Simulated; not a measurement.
# AlZn radical: the potential curve near its minimum

The task, for AlZn radical: the potential curve near its minimum. Spin multiplicity 2.

Program: an electronic-structure code. Level of theory: the levels named in each step. These are calculated values, not measurements.

### Step 1. The structure to begin with

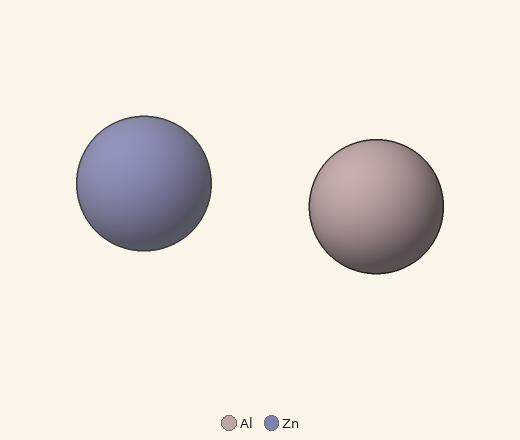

The starting structure, seen from a chosen angle (aluminium light grey, zinc blue).

Coordinates:

```xyz
2

Al    0.0000    0.0000    0.0000
Zn    0.0000    0.0000    2.5278
```

### Step 2. A rough first relaxation, PBE-D4/def2-SVP

This run stands in another session on the same molecule. It ended at:

```xyz
2

Al    0.0000    0.0000   -0.0688
Zn    0.0000    0.0000    2.5967
```

### Step 3. Relaxation, PBE0-D4/def2-TZVPP

The input, input.yaml:

```yaml
crystal:
  periodic: [false, false, false]
  atoms:
    - { symbol: Al, position_ang: [0.0, 0.0, -0.06881773] }
    - { symbol: Zn, position_ang: [0.0, 0.0, 2.59666773] }
magnetization:
  spin_polarized: true
  initial_magnetization: 1
basis:
  gaussian: { orbitals: def2-TZVPP }
hamiltonian:
  xc: pbe0
  dispersion: d4
relax:
  f_tol: 0.002
  max_steps: 150
```

Launch:

```bash
$ dft run input.yaml --threads 4 --pin off --max-ram 10240MiB --backend cpu --events-out ev --progress --plain --runs-dir out
```

Log, shortened:

```text
Warning: RAYON_NUM_THREADS=4 ignored (pool sized by the plan → 4); use --threads N
[...]
Functional definition: PBE0
[...]
884 factors; their error is unknown
[...]
mean field -55005.32865162 eV, -2021.4085439963 hartree, gradient 7.6e-6 eV, S^2 0.757121; 9 other end points of the search recorded, 0 dependent functions left out
[...]
reference -55005.32867413 eV, -2021.4085448235 hartree; 22, 21 occupied and 84, 85 virtual orbitals, 884 factors
relax step   1: F+E_penalty+E_count = -55005.37686668 eV  Δ(F+E_penalty+E_count) = +0.000e0 eV  max|allowed force component| = 1.508e-1 eV/Å  Δτ_max = 0.0000 Å  (166 SCF iters, accepted)
[...]
relax step   3: F+E_penalty+E_count = -55005.38108325 eV  Δ(F+E_penalty+E_count) = -1.550e-3 eV  max|allowed force component| = 2.519e-3 eV/Å  Δτ_max = 0.0168 Å  (60 SCF iters, accepted)
[...]
relax step   4: F+E_penalty+E_count = -55005.38108450 eV  Δ(F+E_penalty+E_count) = -1.255e-6 eV  max|allowed force component| = 1.105e-4 eV/Å  Δτ_max = 0.0005 Å  (50 SCF iters, accepted)
884 factors; their error is unknown
[...]
mean field -55005.32912834 eV, -2021.4085615154 hartree, gradient 1.5e-5 eV, S^2 0.757242; 9 other end points of the search recorded, 0 dependent functions left out
[...]
reference -55005.32915094 eV, -2021.4085623459 hartree; 22, 21 occupied and 84, 85 virtual orbitals, 884 factors
Total energy: -55005.38110710 eV, -2021.4104716995 hartree
Atom 0 at    -0.000000     0.000000    -0.097087 Å, force     0.000000    -0.000000    -0.000110 eV/Å
Atom 1 at     0.000000    -0.000000     2.624937 Å, force     0.000000     0.000000     0.000110 eV/Å
Dipole moment:     0.000000     0.000000     0.167509 e Å
```

It took 14 s on 4 threads of Arm Neoverse V1, shared host; peak memory 0.26 GiB.

Step by step:

```csv
step,energy from step 1 (eV),largest force component (eV/Å)
1,0.0000,0.1508
2,-0.0027,0.0909
3,-0.0042,0.0025
4,-0.0042,0.0001
```

Step 1 is the start.

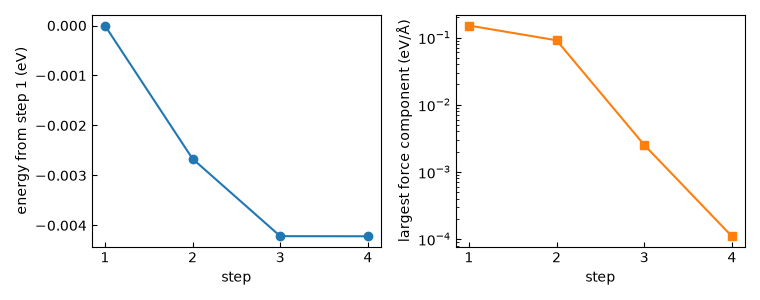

Energy and largest force along the relaxation.

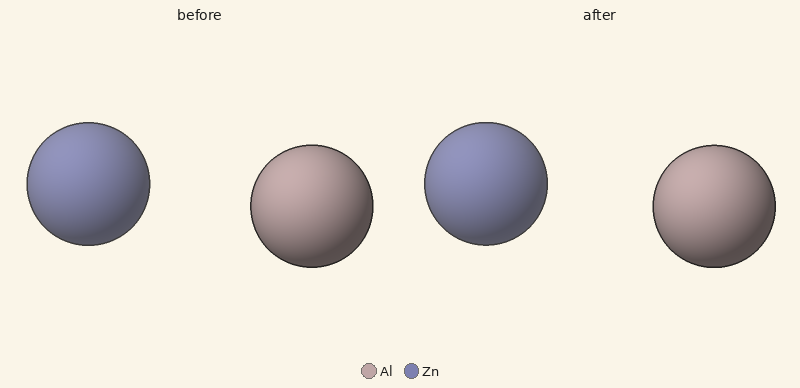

Before and after, at one scale. The change is too small to see at this scale.

Before: Bond lengths: Al1–Zn2 2.665 Å.

After: Bond lengths: Al1–Zn2 2.722 Å.

### Step 4. Bond length 2.3954 Å, PBE0-D4/def2-QZVPP

The input, input.yaml:

```yaml
crystal:
  periodic: [false, false, false]
  atoms:
    - { symbol: Al, position_ang: [0.0, 0.0, 0.0] }
    - { symbol: Zn, position_ang: [0.0, 0.0, 2.3954] }
magnetization:
  spin_polarized: true
  initial_magnetization: 1
basis:
  gaussian: { orbitals: def2-QZVPP.json }
hamiltonian:
  xc: pbe0
  dispersion: d4
```

Launch:

```bash
$ dft run input.yaml --threads 4 --pin off --max-ram 10240MiB --backend cpu --events-out ev --progress --plain --runs-dir out
```

Log, shortened:

```text
Warning: RAYON_NUM_THREADS=4 ignored (pool sized by the plan → 4); use --threads N
[...]
[... 1 set-up line as earlier in the session ...]
[...]
1063 factors; their error is unknown
[...]
mean field -55006.50926411 eV, -2021.4519307048 hartree, gradient 1.3e-5 eV, S^2 0.756622; 4 other end points of the search recorded, 0 dependent functions left out
reference -55006.50929231 eV, -2021.4519317411 hartree; 22, 21 occupied and 148, 149 virtual orbitals, 1063 factors
Total energy: -55006.54471983 eV, -2021.4532336787 hartree
```

Wall time 5.2 s (4 threads of Arm Neoverse V1, shared host); peak memory 0.45 GiB.

### Step 5. Bond length 2.5043 Å, PBE0-D4/def2-QZVPP

Changes to input.yaml since step 4:

```diff
@@ -4,3 +4,3 @@
     - { symbol: Al, position_ang: [0.0, 0.0, 0.0] }
-    - { symbol: Zn, position_ang: [0.0, 0.0, 2.3954] }
+    - { symbol: Zn, position_ang: [0.0, 0.0, 2.5043] }
 magnetization:
```

Launch:

```bash
$ dft run input.yaml --threads 4 --pin off --max-ram 10240MiB --backend cpu --events-out ev --progress --plain --runs-dir out
```

Log, shortened:

```text
Warning: RAYON_NUM_THREADS=4 ignored (pool sized by the plan → 4); use --threads N
[...]
[... 1 set-up line as earlier in the session ...]
[...]
1063 factors; their error is unknown
[...]
mean field -55006.60432626 eV, -2021.4554241744 hartree, gradient 4.7e-6 eV, S^2 0.756919; 5 other end points of the search recorded, 0 dependent functions left out
reference -55006.60435472 eV, -2021.4554252205 hartree; 22, 21 occupied and 148, 149 virtual orbitals, 1063 factors
Total energy: -55006.64210771 eV, -2021.4568126171 hartree
```

Wall time 5.7 s (4 threads of Arm Neoverse V1, shared host); peak memory 0.45 GiB.

### Step 6. Bond length 2.5995 Å, PBE0-D4/def2-QZVPP

Changes to input.yaml since step 5:

```diff
@@ -4,3 +4,3 @@
     - { symbol: Al, position_ang: [0.0, 0.0, 0.0] }
-    - { symbol: Zn, position_ang: [0.0, 0.0, 2.5043] }
+    - { symbol: Zn, position_ang: [0.0, 0.0, 2.5995] }
 magnetization:
```

Launch:

```bash
$ dft run input.yaml --threads 4 --pin off --max-ram 10240MiB --backend cpu --events-out ev --progress --plain --runs-dir out
```

Log, shortened:

```text
Warning: RAYON_NUM_THREADS=4 ignored (pool sized by the plan → 4); use --threads N
[...]
[... 1 set-up line as earlier in the session ...]
[...]
1063 factors; their error is unknown
[...]
mean field -55006.64328273 eV, -2021.4568557985 hartree, gradient 1.1e-5 eV, S^2 0.757179; 5 other end points of the search recorded, 0 dependent functions left out
reference -55006.64331143 eV, -2021.4568568529 hartree; 22, 21 occupied and 148, 149 virtual orbitals, 1063 factors
Total energy: -55006.68621727 eV, -2021.4584336137 hartree
```

It took 5.4 s on 4 threads of Arm Neoverse V1, shared host; peak memory 0.44 GiB.

### Step 7. Bond length 2.6676 Å, PBE0-D4/def2-QZVPP

Changes to input.yaml since step 6:

```diff
@@ -4,3 +4,3 @@
     - { symbol: Al, position_ang: [0.0, 0.0, 0.0] }
-    - { symbol: Zn, position_ang: [0.0, 0.0, 2.5995] }
+    - { symbol: Zn, position_ang: [0.0, 0.0, 2.6676] }
 magnetization:
```

Launch:

```bash
$ dft run input.yaml --threads 4 --pin off --max-ram 10240MiB --backend cpu --events-out ev --progress --plain --runs-dir out
```

Log, shortened:

```text
Warning: RAYON_NUM_THREADS=4 ignored (pool sized by the plan → 4); use --threads N
[...]
[... 1 set-up line as earlier in the session ...]
[...]
1063 factors; their error is unknown
[...]
mean field -55006.65329248 eV, -2021.4572236497 hartree, gradient 2.0e-5 eV, S^2 0.757347; 9 other end points of the search recorded, 0 dependent functions left out
reference -55006.65332133 eV, -2021.4572247100 hartree; 22, 21 occupied and 148, 149 virtual orbitals, 1063 factors
Total energy: -55006.70170332 eV, -2021.4590027154 hartree
```

Wall time 9 s (4 threads of Arm Neoverse V1, shared host); peak memory 0.48 GiB.

### Step 8. Bond length 2.722 Å, PBE0-D4/def2-QZVPP

Changes to input.yaml since step 7:

```diff
@@ -4,3 +4,3 @@
     - { symbol: Al, position_ang: [0.0, 0.0, 0.0] }
-    - { symbol: Zn, position_ang: [0.0, 0.0, 2.6676] }
+    - { symbol: Zn, position_ang: [0.0, 0.0, 2.722] }
 magnetization:
```

Launch:

```bash
$ dft run input.yaml --threads 4 --pin off --max-ram 10240MiB --backend cpu --events-out ev --progress --plain --runs-dir out
```

Log, shortened:

```text
Warning: RAYON_NUM_THREADS=4 ignored (pool sized by the plan → 4); use --threads N
[...]
[... 1 set-up line as earlier in the session ...]
[...]
1063 factors; their error is unknown
[...]
mean field -55006.65334235 eV, -2021.4572254827 hartree, gradient 6.5e-6 eV, S^2 0.757463; 9 other end points of the search recorded, 0 dependent functions left out
reference -55006.65337133 eV, -2021.4572265476 hartree; 22, 21 occupied and 148, 149 virtual orbitals, 1063 factors
Total energy: -55006.70532631 eV, -2021.4591358580 hartree
```

Wall time 9.2 s (4 threads of Arm Neoverse V1, shared host); peak memory 0.47 GiB.

### Step 9. Bond length 2.7901 Å, PBE0-D4/def2-QZVPP

Changes to input.yaml since step 8:

```diff
@@ -4,3 +4,3 @@
     - { symbol: Al, position_ang: [0.0, 0.0, 0.0] }
-    - { symbol: Zn, position_ang: [0.0, 0.0, 2.722] }
+    - { symbol: Zn, position_ang: [0.0, 0.0, 2.7901] }
 magnetization:
```

Launch:

```bash
$ dft run input.yaml --threads 4 --pin off --max-ram 10240MiB --backend cpu --events-out ev --progress --plain --runs-dir out
```

Log, shortened:

```text
Warning: RAYON_NUM_THREADS=4 ignored (pool sized by the plan → 4); use --threads N
[...]
[... 1 set-up line as earlier in the session ...]
[...]
1063 factors; their error is unknown
[...]
mean field -55006.64588104 eV, -2021.4569512844 hartree, gradient 1.4e-5 eV, S^2 0.757582; 8 other end points of the search recorded, 0 dependent functions left out
reference -55006.64591017 eV, -2021.4569523551 hartree; 22, 21 occupied and 148, 149 virtual orbitals, 1063 factors
Total energy: -55006.69997680 eV, -2021.4589392670 hartree
```

Run time: 9.8 s. Hardware: 4 threads of Arm Neoverse V1, shared host; peak memory 0.48 GiB.

### Step 10. Bond length 2.8717 Å, PBE0-D4/def2-QZVPP

Changes to input.yaml since step 9:

```diff
@@ -4,3 +4,3 @@
     - { symbol: Al, position_ang: [0.0, 0.0, 0.0] }
-    - { symbol: Zn, position_ang: [0.0, 0.0, 2.7901] }
+    - { symbol: Zn, position_ang: [0.0, 0.0, 2.8717] }
 magnetization:
```

Launch:

```bash
$ dft run input.yaml --threads 4 --pin off --max-ram 10240MiB --backend cpu --events-out ev --progress --plain --runs-dir out
```

Log, shortened:

```text
Warning: RAYON_NUM_THREADS=4 ignored (pool sized by the plan → 4); use --threads N
[...]
[... 1 set-up line as earlier in the session ...]
[...]
1063 factors; their error is unknown
[...]
mean field -55006.62895993 eV, -2021.4563294451 hartree, gradient 1.3e-5 eV, S^2 0.757683; 8 other end points of the search recorded, 0 dependent functions left out
reference -55006.62898925 eV, -2021.4563305225 hartree; 22, 21 occupied and 148, 149 virtual orbitals, 1063 factors
Total energy: -55006.68390914 eV, -2021.4583487915 hartree
```

Wall time 12 s (4 threads of Arm Neoverse V1, shared host); peak memory 0.63 GiB.

### Step 11. Bond length 2.967 Å, PBE0-D4/def2-QZVPP

Changes to input.yaml since step 10:

```diff
@@ -4,3 +4,3 @@
     - { symbol: Al, position_ang: [0.0, 0.0, 0.0] }
-    - { symbol: Zn, position_ang: [0.0, 0.0, 2.8717] }
+    - { symbol: Zn, position_ang: [0.0, 0.0, 2.967] }
 magnetization:
```

Launch:

```bash
$ dft run input.yaml --threads 4 --pin off --max-ram 10240MiB --backend cpu --events-out ev --progress --plain --runs-dir out
```

Log, shortened:

```text
Warning: RAYON_NUM_THREADS=4 ignored (pool sized by the plan → 4); use --threads N
[...]
[... 1 set-up line as earlier in the session ...]
[...]
1063 factors; their error is unknown
[...]
mean field -55006.60209643 eV, -2021.4553422296 hartree, gradient 4.8e-6 eV, S^2 0.757748; 8 other end points of the search recorded, 0 dependent functions left out
reference -55006.60212596 eV, -2021.4553433149 hartree; 22, 21 occupied and 148, 149 virtual orbitals, 1063 factors
Total energy: -55006.65847740 eV, -2021.4574141920 hartree
```

Run time: 12 s. Hardware: 4 threads of Arm Neoverse V1, shared host; peak memory 0.62 GiB.

### Step 12. Bond length 3.1031 Å, PBE0-D4/def2-QZVPP

Changes to input.yaml since step 11:

```diff
@@ -4,3 +4,3 @@
     - { symbol: Al, position_ang: [0.0, 0.0, 0.0] }
-    - { symbol: Zn, position_ang: [0.0, 0.0, 2.967] }
+    - { symbol: Zn, position_ang: [0.0, 0.0, 3.1031] }
 magnetization:
```

Launch:

```bash
$ dft run input.yaml --threads 4 --pin off --max-ram 10240MiB --backend cpu --events-out ev --progress --plain --runs-dir out
```

Log, shortened:

```text
Warning: RAYON_NUM_THREADS=4 ignored (pool sized by the plan → 4); use --threads N
[...]
[... 1 set-up line as earlier in the session ...]
[...]
1063 factors; their error is unknown
[...]
mean field -55006.55718386 eV, -2021.4536917232 hartree, gradient 1.6e-6 eV, S^2 0.757758; 6 other end points of the search recorded, 0 dependent functions left out
reference -55006.55721369 eV, -2021.4536928194 hartree; 22, 21 occupied and 148, 149 virtual orbitals, 1063 factors
Total energy: -55006.61533052 eV, -2021.4558285736 hartree
```

It took 12 s on 4 threads of Arm Neoverse V1, shared host; peak memory 0.62 GiB.

### Step 13. Bond length 2.3954 Å, PBE-D4/def2-QZVPP

The input, input.yaml:

```yaml
crystal:
  periodic: [false, false, false]
  atoms:
    - { symbol: Al, position_ang: [0.0, 0.0, 0.0] }
    - { symbol: Zn, position_ang: [0.0, 0.0, 2.3954] }
magnetization:
  spin_polarized: true
  initial_magnetization: 1
basis:
  gaussian: { orbitals: def2-QZVPP.json }
hamiltonian:
  xc: pbe
  dispersion: d4
```

Launch:

```bash
$ dft run input.yaml --threads 4 --pin off --max-ram 10240MiB --backend cpu --events-out ev --progress --plain --runs-dir out
```

Log, shortened:

```text
Warning: RAYON_NUM_THREADS=4 ignored (pool sized by the plan → 4); use --threads N
[...]
Functional definition: PBE
[...]
906 factors; their error is unknown
[...]
mean field -55005.70563894 eV, -2021.4223980247 hartree, gradient 3.7e-5 eV, S^2 0.755100; 9 other end points of the search recorded, 0 dependent functions left out
reference -55005.70567643 eV, -2021.4223994024 hartree; 22, 21 occupied and 148, 149 virtual orbitals, 906 factors
Total energy: -55005.74775293 eV, -2021.4239456853 hartree
```

Run time: 5.5 s. Hardware: 4 threads of Arm Neoverse V1, shared host; peak memory 0.38 GiB.

### Step 14. Bond length 2.5043 Å, PBE-D4/def2-QZVPP

Changes to input.yaml since step 13:

```diff
@@ -4,3 +4,3 @@
     - { symbol: Al, position_ang: [0.0, 0.0, 0.0] }
-    - { symbol: Zn, position_ang: [0.0, 0.0, 2.3954] }
+    - { symbol: Zn, position_ang: [0.0, 0.0, 2.5043] }
 magnetization:
```

Launch:

```bash
$ dft run input.yaml --threads 4 --pin off --max-ram 10240MiB --backend cpu --events-out ev --progress --plain --runs-dir out
```

Log, shortened:

```text
Warning: RAYON_NUM_THREADS=4 ignored (pool sized by the plan → 4); use --threads N
[...]
[... 1 set-up line as earlier in the session ...]
[...]
906 factors; their error is unknown
[...]
mean field -55005.79017448 eV, -2021.4255046484 hartree, gradient 8.0e-6 eV, S^2 0.755249; 6 other end points of the search recorded, 0 dependent functions left out
reference -55005.79021233 eV, -2021.4255060394 hartree; 22, 21 occupied and 148, 149 virtual orbitals, 906 factors
Total energy: -55005.83499159 eV, -2021.4271516467 hartree
```

Wall time 5.3 s (4 threads of Arm Neoverse V1, shared host); peak memory 0.38 GiB.

### Step 15. Bond length 2.5995 Å, PBE-D4/def2-QZVPP

Changes to input.yaml since step 14:

```diff
@@ -4,3 +4,3 @@
     - { symbol: Al, position_ang: [0.0, 0.0, 0.0] }
-    - { symbol: Zn, position_ang: [0.0, 0.0, 2.5043] }
+    - { symbol: Zn, position_ang: [0.0, 0.0, 2.5995] }
 magnetization:
```

Launch:

```bash
$ dft run input.yaml --threads 4 --pin off --max-ram 10240MiB --backend cpu --events-out ev --progress --plain --runs-dir out
```

Log, shortened:

```text
Warning: RAYON_NUM_THREADS=4 ignored (pool sized by the plan → 4); use --threads N
[...]
[... 1 set-up line as earlier in the session ...]
[...]
906 factors; their error is unknown
[...]
mean field -55005.82074749 eV, -2021.4266281857 hartree, gradient 8.7e-6 eV, S^2 0.755375; 6 other end points of the search recorded, 0 dependent functions left out
reference -55005.82078565 eV, -2021.4266295881 hartree; 22, 21 occupied and 148, 149 virtual orbitals, 906 factors
Total energy: -55005.87160383 eV, -2021.4284971218 hartree
```

Run time: 5.4 s. Hardware: 4 threads of Arm Neoverse V1, shared host; peak memory 0.38 GiB.

### Step 16. Bond length 2.6676 Å, PBE-D4/def2-QZVPP

Changes to input.yaml since step 15:

```diff
@@ -4,3 +4,3 @@
     - { symbol: Al, position_ang: [0.0, 0.0, 0.0] }
-    - { symbol: Zn, position_ang: [0.0, 0.0, 2.5995] }
+    - { symbol: Zn, position_ang: [0.0, 0.0, 2.6676] }
 magnetization:
```

Launch:

```bash
$ dft run input.yaml --threads 4 --pin off --max-ram 10240MiB --backend cpu --events-out ev --progress --plain --runs-dir out
```

Log, shortened:

```text
Warning: RAYON_NUM_THREADS=4 ignored (pool sized by the plan → 4); use --threads N
[...]
[... 1 set-up line as earlier in the session ...]
[...]
906 factors; their error is unknown
[...]
mean field -55005.82513943 eV, -2021.4267895865 hartree, gradient 9.1e-6 eV, S^2 0.755457; 6 other end points of the search recorded, 0 dependent functions left out
reference -55005.82517780 eV, -2021.4267909969 hartree; 22, 21 occupied and 148, 149 virtual orbitals, 906 factors
Total energy: -55005.88241254 eV, -2021.4288943345 hartree
```

It took 5.4 s on 4 threads of Arm Neoverse V1, shared host; peak memory 0.36 GiB.

### Step 17. Bond length 2.722 Å, PBE-D4/def2-QZVPP

Changes to input.yaml since step 16:

```diff
@@ -4,3 +4,3 @@
     - { symbol: Al, position_ang: [0.0, 0.0, 0.0] }
-    - { symbol: Zn, position_ang: [0.0, 0.0, 2.6676] }
+    - { symbol: Zn, position_ang: [0.0, 0.0, 2.722] }
 magnetization:
```

Launch:

```bash
$ dft run input.yaml --threads 4 --pin off --max-ram 10240MiB --backend cpu --events-out ev --progress --plain --runs-dir out
```

Log, shortened:

```text
Warning: RAYON_NUM_THREADS=4 ignored (pool sized by the plan → 4); use --threads N
[...]
[... 1 set-up line as earlier in the session ...]
[...]
906 factors; their error is unknown
[...]
mean field -55005.82088871 eV, -2021.4266333758 hartree, gradient 6.5e-6 eV, S^2 0.755515; 6 other end points of the search recorded, 0 dependent functions left out
reference -55005.82092726 eV, -2021.4266347924 hartree; 22, 21 occupied and 148, 149 virtual orbitals, 906 factors
Total energy: -55005.88232155 eV, -2021.4288909909 hartree
```

Wall time 5.4 s (4 threads of Arm Neoverse V1, shared host); peak memory 0.35 GiB.

### Step 18. Bond length 2.7901 Å, PBE-D4/def2-QZVPP

Changes to input.yaml since step 17:

```diff
@@ -4,3 +4,3 @@
     - { symbol: Al, position_ang: [0.0, 0.0, 0.0] }
-    - { symbol: Zn, position_ang: [0.0, 0.0, 2.722] }
+    - { symbol: Zn, position_ang: [0.0, 0.0, 2.7901] }
 magnetization:
```

Launch:

```bash
$ dft run input.yaml --threads 4 --pin off --max-ram 10240MiB --backend cpu --events-out ev --progress --plain --runs-dir out
```

Log, shortened:

```text
Warning: RAYON_NUM_THREADS=4 ignored (pool sized by the plan → 4); use --threads N
[...]
[... 1 set-up line as earlier in the session ...]
[...]
906 factors; their error is unknown
[...]
mean field -55005.80824833 eV, -2021.4261688502 hartree, gradient 4.8e-6 eV, S^2 0.755577; 6 other end points of the search recorded, 0 dependent functions left out
reference -55005.80828709 eV, -2021.4261702745 hartree; 22, 21 occupied and 148, 149 virtual orbitals, 906 factors
Total energy: -55005.87207821 eV, -2021.4285145551 hartree
```

It took 5.4 s on 4 threads of Arm Neoverse V1, shared host; peak memory 0.35 GiB.

### Step 19. Bond length 2.8717 Å, PBE-D4/def2-QZVPP

Changes to input.yaml since step 18:

```diff
@@ -4,3 +4,3 @@
     - { symbol: Al, position_ang: [0.0, 0.0, 0.0] }
-    - { symbol: Zn, position_ang: [0.0, 0.0, 2.7901] }
+    - { symbol: Zn, position_ang: [0.0, 0.0, 2.8717] }
 magnetization:
```

Launch:

```bash
$ dft run input.yaml --threads 4 --pin off --max-ram 10240MiB --backend cpu --events-out ev --progress --plain --runs-dir out
```

Log, shortened:

```text
Warning: RAYON_NUM_THREADS=4 ignored (pool sized by the plan → 4); use --threads N
[...]
[... 1 set-up line as earlier in the session ...]
[...]
906 factors; their error is unknown
[...]
mean field -55005.78538475 eV, -2021.4253286291 hartree, gradient 3.6e-6 eV, S^2 0.755634; 6 other end points of the search recorded, 0 dependent functions left out
reference -55005.78542375 eV, -2021.4253300623 hartree; 22, 21 occupied and 148, 149 virtual orbitals, 906 factors
Total energy: -55005.85008396 eV, -2021.4277062811 hartree
```

Run time: 5.4 s. Hardware: 4 threads of Arm Neoverse V1, shared host; peak memory 0.35 GiB.

### Step 20. Bond length 2.967 Å, PBE-D4/def2-QZVPP

Changes to input.yaml since step 19:

```diff
@@ -4,3 +4,3 @@
     - { symbol: Al, position_ang: [0.0, 0.0, 0.0] }
-    - { symbol: Zn, position_ang: [0.0, 0.0, 2.8717] }
+    - { symbol: Zn, position_ang: [0.0, 0.0, 2.967] }
 magnetization:
```

Launch:

```bash
$ dft run input.yaml --threads 4 --pin off --max-ram 10240MiB --backend cpu --events-out ev --progress --plain --runs-dir out
```

Log, shortened:

```text
Warning: RAYON_NUM_THREADS=4 ignored (pool sized by the plan → 4); use --threads N
[...]
[... 1 set-up line as earlier in the session ...]
[...]
906 factors; their error is unknown
[...]
mean field -55005.75191305 eV, -2021.4240985667 hartree, gradient 7.4e-6 eV, S^2 0.755676; 6 other end points of the search recorded, 0 dependent functions left out
reference -55005.75195232 eV, -2021.4241000099 hartree; 22, 21 occupied and 148, 149 virtual orbitals, 906 factors
Total energy: -55005.81810495 eV, -2021.4265310744 hartree
```

Run time: 6.1 s. Hardware: 4 threads of Arm Neoverse V1, shared host; peak memory 0.35 GiB.

[end of part 1 of 2]
